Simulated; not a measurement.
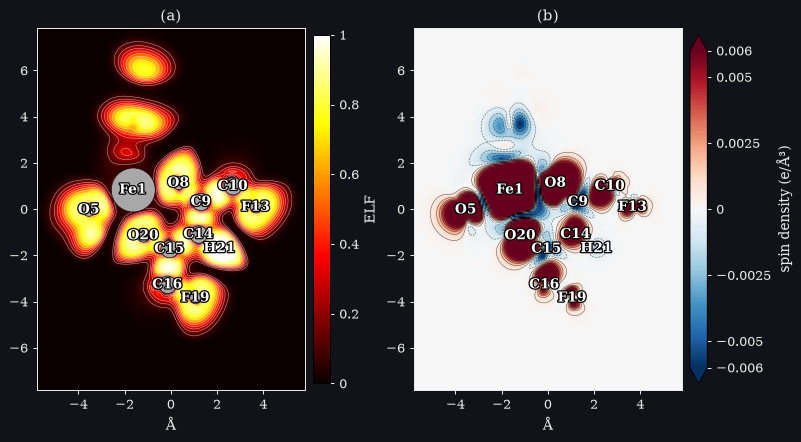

Figure. C₁₀H₆F₁₂FeO₆ (cis-Fe(H2O)2(hfac)2) (charge +1, sextet). (a) electron localisation function; (b) spin density (α minus β) on the plane of atoms C9, C14 and C15. Grey discs cover the atomic cores in the ELF map.

Geometry: PBE-D4/def2-SVP.

The calculation used UKS PBE0-D4/def2-TZVP.

Input file:

```
crystal:
  periodic: [false, false, false]
  atoms:
    - {symbol: Fe, position_ang: [0.905549, 0.058511, 0.476565]}
    - {symbol: O, position_ang: [1.004193, -0.238946, 2.570930]}
    - {symbol: H, position_ang: [1.471517, 0.318110, 3.222585]}
    - {symbol: H, position_ang: [1.103925, -1.175128, 2.841321]}
    - {symbol: O, position_ang: [2.960894, 0.644347, 0.432060]}
    - {symbol: H, position_ang: [3.014903, 1.618736, 0.537209]}
    - {symbol: H, position_ang: [3.464575, 0.428202, -0.379409]}
    - {symbol: O, position_ang: [-1.051796, 0.176580, 0.184682]}
    - {symbol: C, position_ang: [-1.880920, 1.116099, 0.418032]}
    - {symbol: C, position_ang: [-3.354469, 0.734095, 0.133444]}
    - {symbol: F, position_ang: [-3.691038, -0.312807, 0.902515]}
    - {symbol: F, position_ang: [-3.473542, 0.387028, -1.157327]}
    - {symbol: F, position_ang: [-4.183457, 1.755629, 0.393569]}
    - {symbol: C, position_ang: [-1.560676, 2.406439, 0.876461]}
    - {symbol: C, position_ang: [-0.224123, 2.776959, 1.104170]}
    - {symbol: C, position_ang: [0.109952, 4.198147, 1.613635]}
    - {symbol: F, position_ang: [0.985868, 4.776999, 0.776585]}
    - {symbol: F, position_ang: [0.679796, 4.090555, 2.830591]}
    - {symbol: F, position_ang: [-0.984064, 4.964323, 1.709254]}
    - {symbol: O, position_ang: [0.801577, 2.034600, 0.941070]}
    - {symbol: H, position_ang: [-2.361736, 3.137215, 1.038657]}
    - {symbol: O, position_ang: [0.761159, -1.949998, 0.659548]}
    - {symbol: C, position_ang: [0.375847, -2.764482, -0.242510]}
    - {symbol: C, position_ang: [0.017361, -4.172236, 0.291504]}
    - {symbol: F, position_ang: [1.116193, -4.728554, 0.828455]}
    - {symbol: F, position_ang: [-0.446384, -4.966808, -0.683187]}
    - {symbol: F, position_ang: [-0.920189, -4.051796, 1.245361]}
    - {symbol: C, position_ang: [0.290509, -2.494326, -1.621916]}
    - {symbol: C, position_ang: [0.740806, -1.270100, -2.142685]}
    - {symbol: C, position_ang: [0.787774, -1.044491, -3.673153]}
    - {symbol: F, position_ang: [2.059207, -0.814848, -4.041541]}
    - {symbol: F, position_ang: [0.042380, 0.028343, -3.980029]}
    - {symbol: F, position_ang: [0.321733, -2.109366, -4.340151]}
    - {symbol: O, position_ang: [1.169987, -0.278718, -1.459408]}
    - {symbol: H, position_ang: [-0.053313, -3.278299, -2.306886]}
basis:
  gaussian: {orbitals: def2-TZVP, fitting: {mean_field: def2-universal-jkfit}, initial_orbitals: start.molden}
total_charge: 1
magnetization: {spin_polarized: true, initial_magnetization: 5}
hamiltonian: {xc: pbe0, dispersion: d4}
scf: {omitted_lower_state_checks: [starts]}
output: {orbitals: {seedname: orbitals}}
```

Run with:

```sh
dft run in.yaml --threads 2 --pin off --events-out ev --progress --plain --max-ram 22528MiB --backend cuda --devices 0, --max-vram 18GiB
```

Question: What do the fields say about this system?

Answer:
- The plane passes through Fe, O, C, F and H nuclei.
- C–O (1.27 Å): the ELF peaks at about 0.85 between the atoms, as expected for a short, strongly polar bond.
- C–F (1.34 Å): the ELF peaks at about 0.85 between the atoms, as expected for a polar covalent bond.
- C–C (1.41 Å): the ELF peaks at about 0.95 between the atoms (a covalent bond).
- Fe–O (1.98 Å): the ELF peaks at about 0.90 in the valence shell of O, 0.6 Å from its nucleus, and is about 0.15 at the midpoint.
- C–C (1.55 Å): the ELF peaks at about 1 between the atoms; a shared electron pair.
- The ELF also peaks beside F19 and F13, away from the bonds: non-bonding electrons, paired or unpaired.
- The unpaired spin (5 electrons) lies mostly on Fe1 (about 4.2), O34 (about 0.1), O8 (about 0.1), O22 (about 0.1) and O20 (about 0.1), in electrons by Hirshfeld's partition.

The PBE0-D4/def2-TZVP single point behind this (35 atoms in its input) needed 11 s of wall time on one NVIDIA H100 GPU, with 2 threads of AMD EPYC 7R13. The host and GPU were shared, and the program was a development build.
